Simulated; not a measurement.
# Si2H6S: an energy map over angle Si1–S2–Si3 and change of the bonds S2–Si1, S2–Si3, all alike, part 2 of 2

Aim: map the energy of H6SSi2, SMILES [SiH3]S[SiH3] over two coordinates, and find its wells, ridges and stiffness.

RKS PBE0-D4/def2-TZVP.

## 7. Energy over the grid

225 points were computed. Energies in kJ/mol, from the relaxed molecule at the same level:

```tsv
change of the bonds S2–Si1, S2–Si3, all alike (Å) ↓, angle Si1–S2–Si3 (°) →	53.1	59.5	65.9	72.4	78.8	85.2	91.7	98.1	104.5	110.9	117.4	123.8	130.2	136.7	143.1
0.363	451	264	184	150	135	128	126	128	132	138	147	158	171	185	201
0.321	466	259	169	131	114	106	104	105	109	116	124	135	148	163	178
0.278	486	258	157	113	94	85	82	83	87	94	102	113	126	141	156
0.235	513	260	148	98	75	66	62	63	66	73	82	93	106	120	135
0.192	546	268	141	85	59	48	44	44	48	54	63	74	86	101	116
0.150	586	280	140	76	47	34	29	29	32	38	47	57	70	84	99
0.107	636	300	142	70	37	22	16	15	18	24	33	43	56	69	84
0.064	695	326	151	69	31	14	7	6	8	14	22	33	45	58	72
0.021	766	361	166	74	31	11	3	1	3	8	16	26	38	51	64
−0.021	847	405	189	85	36	13	4	1	2	7	15	25	36	48	62
−0.064	945	461	221	104	49	22	11	7	8	12	20	29	40	52	64
−0.107	1059	530	264	133	70	39	26	21	21	25	32	40	51	62	74
−0.150	1191	614	320	173	100	66	50	43	43	46	52	61	70	81	92
−0.192	1341	713	388	224	142	102	84	76	74	77	83	90	99	109	120
−0.235	1518	835	476	291	198	153	131	121	119	121	126	132	141	150	160
```

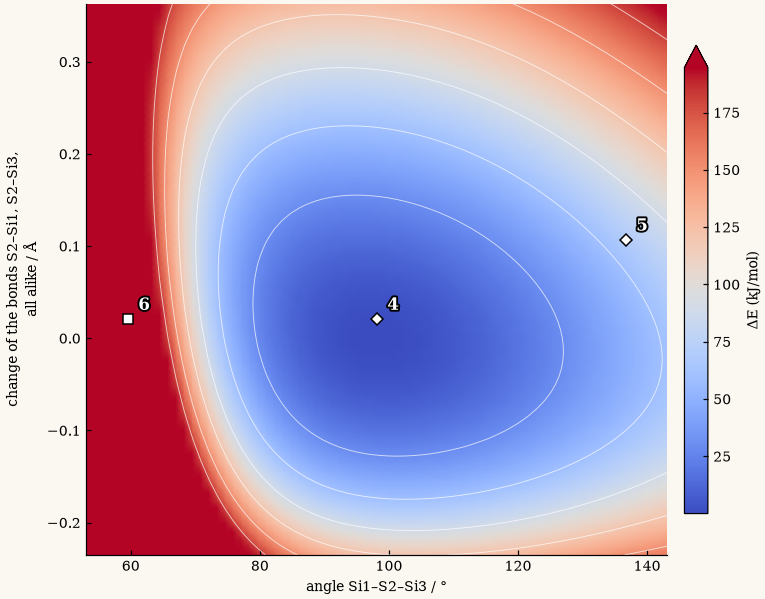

The map; numbers mark the steps of this session that print a point's run. Drawn: a smooth colour map, one colour for all values above the top of the scale. Between grid points the surface is interpolated.

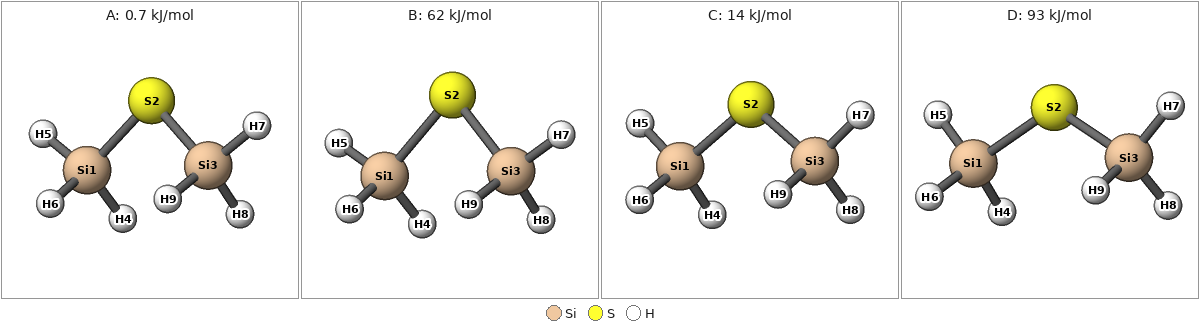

Structures on the grid, at one scale: A at (98.1°, 0.021 Å); B at (91.7°, 0.235 Å); C at (110.9°, 0.064 Å); D at (123.8°, 0.235 Å).

On the same grid, largest force on an atom (eV/Å):

```
change of the bonds S2–Si1, S2–Si3, all alike (Å) ↓, angle Si1–S2–Si3 (°) →  53.1  59.5  65.9  72.4  78.8  85.2  91.7  98.1  104.5  110.9  117.4  123.8  130.2  136.7  143.1
                                                                      0.363   5.5   5.2   5.1   4.9   4.7   4.3   4.0   3.6    3.1    2.7    2.4    2.4    2.4    2.3    2.3
                                                                      0.321   6.3   5.1   5.0   4.8   4.5   4.2   3.8   3.4    3.0    2.5    2.3    2.3    2.3    2.3    2.3
                                                                      0.278   7.1   4.9   4.8   4.6   4.3   4.0   3.6   3.2    2.8    2.3    2.2    2.2    2.2    2.2    2.2
                                                                      0.235   8.1   4.7   4.5   4.3   4.0   3.7   3.3   2.9    2.5    2.1    2.1    2.1    2.1    2.1    2.1
                                                                      0.192   9.2   4.4   4.1   3.9   3.6   3.3   3.0   2.6    2.2    1.9    1.9    1.9    1.9    2.0    2.0
                                                                      0.150  10.4   4.9   3.7   3.5   3.2   2.9   2.6   2.2    1.8    1.6    1.7    1.7    1.7    1.8    1.8
                                                                      0.107  11.8   5.7   3.2   2.9   2.7   2.4   2.1   1.7    1.4    1.3    1.4    1.4    1.5    1.5    1.6
                                                                      0.064  13.4   6.6   3.3   2.2   2.0   1.7   1.4   1.1    0.9    0.9    1.0    1.1    1.2    1.2    1.3
                                                                      0.021  15.2   7.7   3.9   2.1   1.2   0.9   0.7   0.4    0.4    0.6    0.7    0.8    0.9    1.0    1.0
                                                                     −0.021  17.2   8.9   4.7   2.6   1.5   0.9   0.5   0.4    0.7    0.9    1.1    1.2    1.3    1.4    1.4
                                                                     −0.064  19.5  10.4   5.8   3.4   2.2   1.5   1.3   1.5    1.6    1.8    1.9    2.0    2.0    2.0    1.9
                                                                     −0.107  22.1  12.1   7.0   4.4   3.1   2.5   2.6   2.7    2.8    2.8    2.8    2.8    2.7    2.6    2.4
                                                                     −0.150  25.0  14.1   8.5   5.6   4.2   4.1   4.1   4.2    4.1    4.1    4.0    3.8    3.6    3.4    3.1
                                                                     −0.192  28.2  16.4  10.2   7.1   5.9   5.9   5.9   5.8    5.7    5.5    5.3    5.0    4.7    4.3    3.9
                                                                     −0.235  32.0  19.1  12.3   8.9   8.2   8.2   8.1   7.9    7.6    7.3    6.9    6.5    6.0    5.4    5.3
```

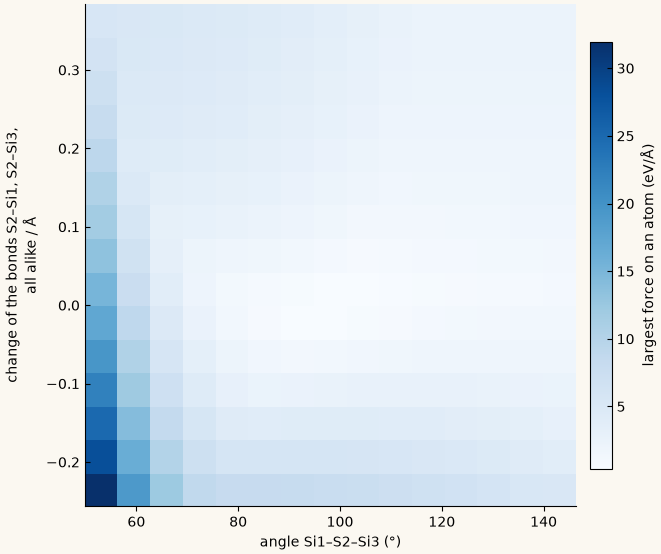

The largest force on an atom over the grid. Drawn: one coloured cell a grid point.

The dipole moment (D) at each point:

```
change of the bonds S2–Si1, S2–Si3, all alike (Å) ↓, angle Si1–S2–Si3 (°) →  53.1  59.5  65.9  72.4  78.8  85.2  91.7  98.1  104.5  110.9  117.4  123.8  130.2  136.7  143.1
                                                                      0.363  2.07  2.20  2.20  2.16  2.10  2.05  1.99  1.93   1.86   1.78   1.68   1.57   1.44   1.30   1.14
                                                                      0.321  1.92  2.06  2.06  2.02  1.97  1.92  1.87  1.82   1.76   1.69   1.60   1.50   1.38   1.25   1.10
                                                                      0.278  1.76  1.90  1.91  1.88  1.83  1.79  1.75  1.70   1.65   1.59   1.51   1.42   1.32   1.20   1.06
                                                                      0.235  1.59  1.75  1.76  1.73  1.69  1.65  1.62  1.58   1.54   1.49   1.42   1.34   1.25   1.14   1.01
                                                                      0.192  1.43  1.59  1.61  1.58  1.54  1.51  1.48  1.46   1.42   1.38   1.33   1.26   1.17   1.07   0.96
                                                                      0.150  1.26  1.43  1.46  1.43  1.40  1.37  1.35  1.33   1.31   1.27   1.23   1.17   1.10   1.01   0.90
                                                                      0.107  1.09  1.27  1.30  1.28  1.25  1.23  1.21  1.20   1.19   1.16   1.13   1.08   1.01   0.93   0.84
                                                                      0.064  0.92  1.10  1.14  1.13  1.10  1.08  1.07  1.07   1.06   1.05   1.02   0.98   0.92   0.86   0.77
                                                                      0.021  0.75  0.94  0.98  0.97  0.95  0.93  0.93  0.93   0.93   0.92   0.91   0.88   0.83   0.77   0.70
                                                                     −0.021  0.59  0.78  0.83  0.82  0.80  0.79  0.79  0.80   0.80   0.80   0.79   0.77   0.74   0.69   0.63
                                                                     −0.064  0.43  0.62  0.67  0.66  0.65  0.64  0.64  0.65   0.67   0.68   0.68   0.66   0.64   0.60   0.55
                                                                     −0.107  0.27  0.45  0.51  0.51  0.49  0.49  0.49  0.51   0.53   0.55   0.55   0.55   0.53   0.51   0.46
                                                                     −0.150  0.12  0.30  0.35  0.35  0.34  0.34  0.35  0.37   0.39   0.41   0.43   0.43   0.43   0.41   0.38
                                                                     −0.192  0.02  0.15  0.20  0.21  0.19  0.19  0.20  0.23   0.25   0.28   0.30   0.32   0.32   0.31   0.29
                                                                     −0.235  0.15  0.00  0.06  0.06  0.04  0.04  0.05  0.08   0.11   0.15   0.18   0.20   0.21   0.21   0.21
```

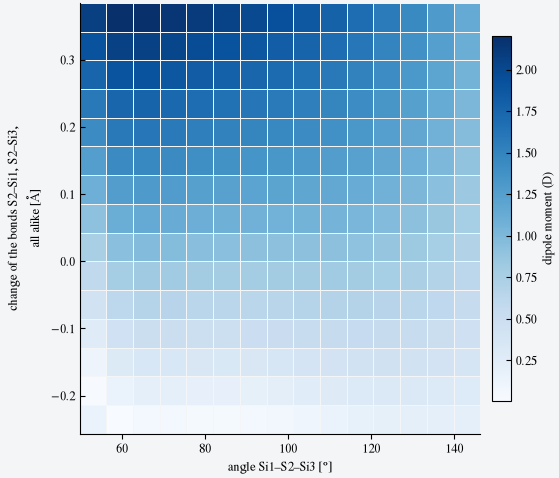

The dipole moment over the grid. In the figure: one coloured cell a grid point.

## 8. What came out

The summary covers parts 1 to 2.

| quantity | value |
| --- | --- |
| lowest point | (98.1°, 0.021 Å), 0.7 kJ/mol |
| highest computed point | (53.1°, −0.235 Å), 1518 kJ/mol above the lowest |
| largest force on an atom (eV/Å) | 0.4 at (104.5°, 0.021 Å) to 32.0 at (53.1°, −0.235 Å); 0.4 at the lowest point |
| dipole moment (D) | 0.00 at (59.5°, −0.235 Å) to 2.20 at (59.5°, 0.363 Å); 0.93 at the lowest point |
| time for the whole task | 23 min on 1 thread, shared host |

The lowest computed point is at (98.1°, 0.021 Å), 0.7 kJ/mol from the relaxed molecule at the same level. The grid is coarse, so the lowest point of the scanned range may lie between grid points; coordinates that were held can hide deeper minima. No other kind of well shows on this grid. The highest computed point, (53.1°, −0.235 Å), lies 1518 kJ/mol above the lowest. Round the minimum the valley is somewhat tilted: raising angle Si1–S2–Si3 shifts the best value of the second coordinate downwards (coupling k₁₂/√(k₁₁k₂₂) about 0.1).

Hardware for the timed run behind this: one thread of Arm Neoverse V2. The machine was shared with other jobs. The program was a development build.
